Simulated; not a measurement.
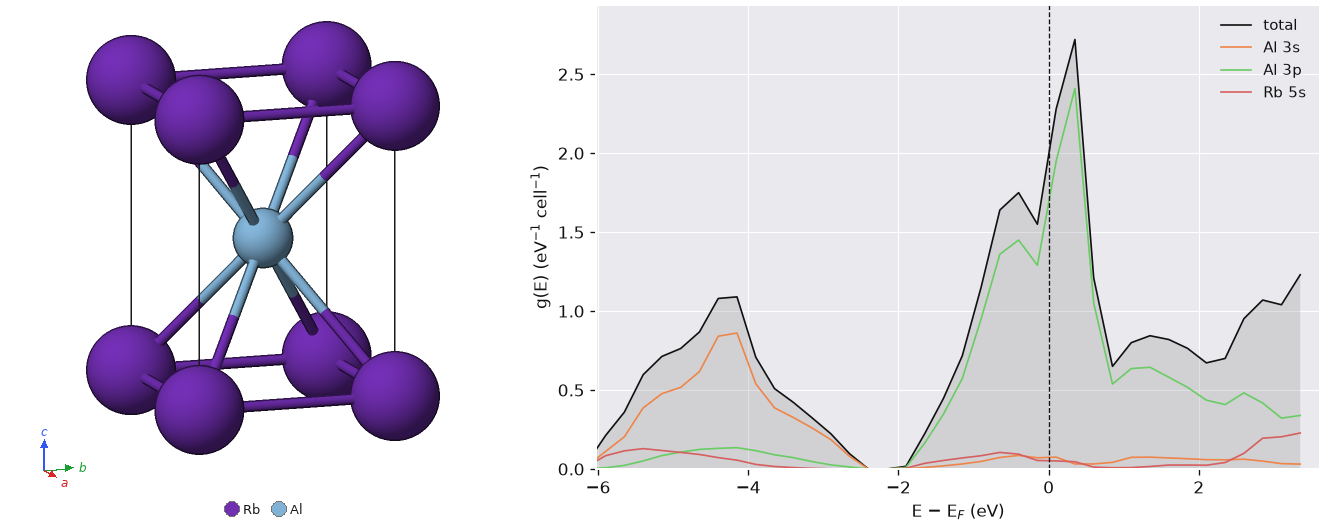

Density of states, beside the structure. Energies are counted from the Fermi level. The partial curves are projected on Löwdin-orthogonalised atomic shells.

Calculation on RbAl, space group P4/mmm (No. 123), 2 atoms in the cell.

Method: DFT with r2SCAN, PAW plane waves, no spin polarisation, 9×9×7 k mesh, 500 eV cutoff, cold smearing of 0.052 eV.

Q: What is the density of states at the Fermi level?

A: It is a metal. The density of states at the Fermi level is about 1.9 per eV and cell (mean within 0.25 eV), or 0.96 per atom.

Q: What carries the states at the Fermi level?

A: By projected weight, the states within 0.3 eV of the Fermi level are Al 3p almost alone.

The structure was built from a prototype or by substitution, so it need not be a known phase.

Cost: the run behind this (2 atoms in its input) needed 11 s of wall time on one thread (processor not recorded). The program was a development build.
